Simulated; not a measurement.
The system is armchair BP nanoribbon (N = 3, F edges).

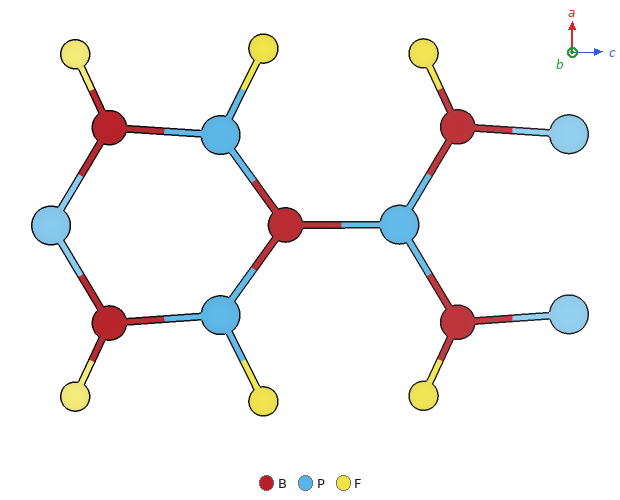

The structure (boron red, phosphorus blue, fluorine yellow). Some periodic images of atoms are drawn too.

The cell holds 10 atoms: 3 B, 3 P and 4 F. Cell: a = 13.062 Å, b = 7.000 Å, c = 5.776 Å, α = 90.0°, β = 90.0°, γ = 90.0°. Vacuum lies along a and b. The structure's axis is c.

```xyz
10
Lattice="13.0620 0.0000 0.0000 0.0000 7.0000 0.0000 0.0000 0.0000 5.7759" Properties=species:S:1:pos:R:3
B     4.9189    3.5000    0.0248
B     8.1432    3.5000    0.0248
P     5.0449    3.5000    1.8687
P     8.0173    3.5000    1.8687
F     3.6204    3.5000    2.5788
F     9.4418    3.5000    2.5788
B     6.5311    3.5000    2.9448
P     6.5311    3.5000    4.8339
F     3.7059    3.5000    5.2345
F     9.3563    3.5000    5.2345
```

Computed with an electronic-structure code: DFT PBE, plane waves, PAW; channels and complex bands of a perfect wire. Run with cutoff 420 eV, 1×1×14 k-mesh, smearing width 0.05 eV.

Q: What does the calculation give for the electronic bands?

The 52 valence electrons fill 26 bands exactly, which allows a gap. The path shows a nearly direct (within 0.01 eV) gap of 1.52 eV (valence top at Γ, conduction bottom at Z).

Electronic bands along the path, in eV, zero at the Fermi level:

```csv
point,band 23,band 24,band 25,band 26,band 27,band 28,band 29,band 30
Γ,-3.50,-3.40,-0.96,-0.74,0.79,1.58,2.81,2.85
Z,-2.92,-2.75,-2.40,-0.88,0.78,2.43,2.80,3.18
```

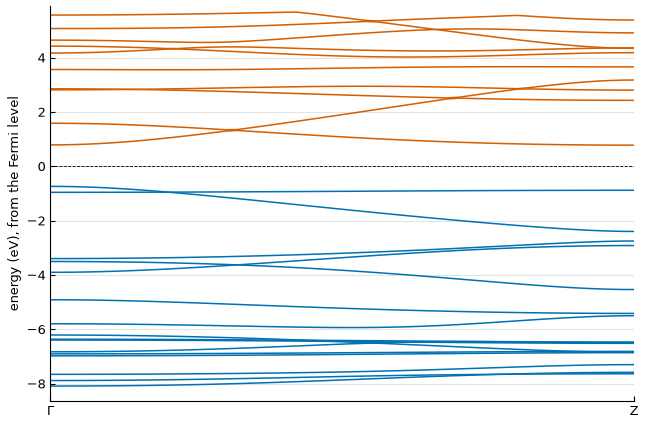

Electronic bands along the path; lines of filled and empty bands in two colours.

Run time: 2.5 min on 8 threads of AMD EPYC 7R43 (Zen 3), shared host (SCF, transmission, bands and DOS, PBE, B3P3F4, 10 atoms, k-mesh 1×1×14, cutoff 420 eV).

[Logs are printed without paths, hosts, clocks, repeated set-up lines and the standing remarks that a program may print on its own settings, such as how far it seeks lower states.]

[Hosts, paths, dates, database ids (printed as entryN), source tags and the programs' standing remarks are cut or masked in the printed files.]
